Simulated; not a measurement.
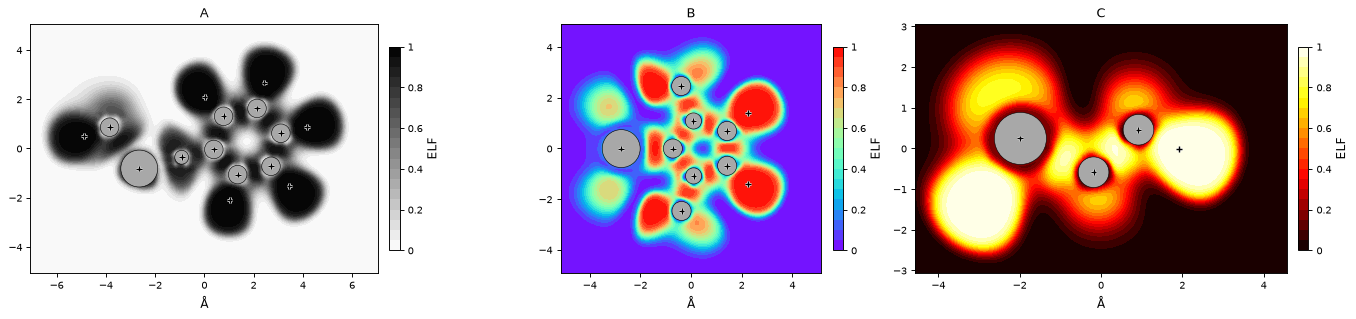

The ELF of 3 systems, each on a plane through atoms (crosses mark nuclei in the plane; grey discs cover the cores).

Method: RKS PBE0-D4/def2-TZVP.

System 1: C₅H₈F₃GaN₂, the plane of atoms C2, N7 and C6. Geometry: PBE-D4/def2-SVP; not at a stationary point (largest force 0.9 eV/Å).

```yaml
atoms:
  - { symbol: Ga, position_ang: [-0.0076, -0.0111, -2.2590] }
  - { symbol: C, position_ang: [0.0064, 0.0015, -0.2218] }
  - { symbol: N, position_ang: [-0.2494, 1.0578, 0.5921] }
  - { symbol: C, position_ang: [-0.5582, 2.4027, 0.1077] }
  - { symbol: C, position_ang: [-0.1791, 0.6709, 1.9193] }
  - { symbol: C, position_ang: [0.1347, -0.6671, 1.9237] }
  - { symbol: N, position_ang: [0.2450, -1.0533, 0.5990] }
  - { symbol: C, position_ang: [0.5666, -2.3986, 0.1244] }
  - { symbol: H, position_ang: [-1.6462, 2.5967, 0.1851] }
  - { symbol: H, position_ang: [-0.0072, 3.1472, 0.7127] }
  - { symbol: H, position_ang: [-0.2341, 2.4649, -0.9516] }
  - { symbol: H, position_ang: [-0.3440, 1.3702, 2.7446] }
  - { symbol: H, position_ang: [0.2964, -1.3614, 2.7538] }
  - { symbol: H, position_ang: [0.8938, -2.3168, -0.9326] }
  - { symbol: H, position_ang: [1.3849, -2.8192, 0.7384] }
  - { symbol: H, position_ang: [-0.3241, -3.0534, 0.1973] }
  - { symbol: F, position_ang: [1.1880, -1.2892, -2.6901] }
  - { symbol: F, position_ang: [0.4801, 1.6660, -2.7047] }
  - { symbol: F, position_ang: [-1.6463, -0.4076, -2.8382] }
```

System 2: C₉H₁₄OTi (Ti(OPh)Me3), the plane of atoms C3, C4 and C5. Geometry: r2SCAN-D4/def2-SVP.

```json
{"atom": "Ti", "x (Å)": "0.9197", "y (Å)": "-0.0597", "z (Å)": "-1.5052"}
{"atom": "O", "x (Å)": "0.0192", "y (Å)": "0.0107", "z (Å)": "0.0326"}
{"atom": "C", "x (Å)": "-0.6860", "y (Å)": "0.0549", "z (Å)": "1.1749"}
{"atom": "C", "x (Å)": "-0.0173", "y (Å)": "0.0654", "z (Å)": "2.4100"}
{"atom": "C", "x (Å)": "-0.7568", "y (Å)": "0.1110", "z (Å)": "3.5933"}
{"atom": "C", "x (Å)": "-2.1554", "y (Å)": "0.1459", "z (Å)": "3.5582"}
{"atom": "C", "x (Å)": "-2.8148", "y (Å)": "0.1346", "z (Å)": "2.3238"}
{"atom": "C", "x (Å)": "-2.0897", "y (Å)": "0.0892", "z (Å)": "1.1319"}
{"atom": "H", "x (Å)": "1.0757", "y (Å)": "0.0375", "z (Å)": "2.4189"}
{"atom": "H", "x (Å)": "-0.2328", "y (Å)": "0.1195", "z (Å)": "4.5540"}
{"atom": "H", "x (Å)": "-2.7288", "y (Å)": "0.1816", "z (Å)": "4.4885"}
{"atom": "H", "x (Å)": "-3.9082", "y (Å)": "0.1615", "z (Å)": "2.2865"}
{"atom": "H", "x (Å)": "-2.5889", "y (Å)": "0.0794", "z (Å)": "0.1591"}
{"atom": "C", "x (Å)": "2.9555", "y (Å)": "-0.0850", "z (Å)": "-1.1598"}
{"atom": "H", "x (Å)": "3.4563", "y (Å)": "0.0116", "z (Å)": "-2.1428"}
{"atom": "H", "x (Å)": "3.2591", "y (Å)": "-1.0421", "z (Å)": "-0.6990"}
{"atom": "H", "x (Å)": "3.2812", "y (Å)": "0.7462", "z (Å)": "-0.5100"}
{"atom": "C", "x (Å)": "0.4672", "y (Å)": "1.5821", "z (Å)": "-2.6703"}
{"atom": "H", "x (Å)": "0.8566", "y (Å)": "1.4025", "z (Å)": "-3.6901"}
{"atom": "H", "x (Å)": "0.9576", "y (Å)": "2.4812", "z (Å)": "-2.2541"}
{"atom": "H", "x (Å)": "-0.6205", "y (Å)": "1.7623", "z (Å)": "-2.7261"}
{"atom": "C", "x (Å)": "0.4043", "y (Å)": "-1.7660", "z (Å)": "-2.5443"}
{"atom": "H", "x (Å)": "-0.6590", "y (Å)": "-1.7308", "z (Å)": "-2.8441"}
{"atom": "H", "x (Å)": "0.5738", "y (Å)": "-2.6702", "z (Å)": "-1.9321"}
{"atom": "H", "x (Å)": "1.0321", "y (Å)": "-1.8231", "z (Å)": "-3.4539"}
```

System 3: C₂H₇As, the plane of atoms C4, C5 and H8. Geometry: PBE0-D4/def2-SVP.

```xyz
10

As    0.3435    1.6166    0.6272
H     1.7556    1.3938    0.0883
H     0.0331    2.6457   -0.4569
C    -0.4603    0.0735   -0.3266
C    -0.0640   -1.2498    0.3084
H    -0.1781    0.1068   -1.3888
H    -1.5514    0.2189   -0.2750
H    -0.5535   -2.0962   -0.1993
H     1.0234   -1.4178    0.2510
H    -0.3483   -1.2915    1.3718
```

Which map belongs to which system?

Answer. Panel A is system 2, C₉H₁₄OTi: the plane holds Ti, O, C and H. C–O (1.34 Å): the ELF peaks at about 0.85 between the atoms: a shared but strongly polarised pair. Panel B is system 1, C₅H₈F₃GaN₂: the plane holds Ga, C, N and H. C–N (1.36 Å): the ELF peaks at about 0.90 between the atoms (a covalent bond). Panel C is system 3, C₂H₇As: the plane holds As, C and H. C–C (1.52 Å): the ELF peaks at about 0.95 between the atoms; localised, covalent bonding.

Time and hardware: 3 timed runs behind this (PBE0-D4/def2-TZVP single point; inputs of 10 to 25 atoms) took 0.75 to 26 s of wall time each, on 4 threads of AMD EPYC 9R45 or Intel Xeon Platinum 8259CL. Launch command of the longest: `dft run in.yaml --threads 4 --pin off --events-out ev --progress --plain --max-ram 6963MiB`. The hosts were shared, so the times are rough. The program was a development build.
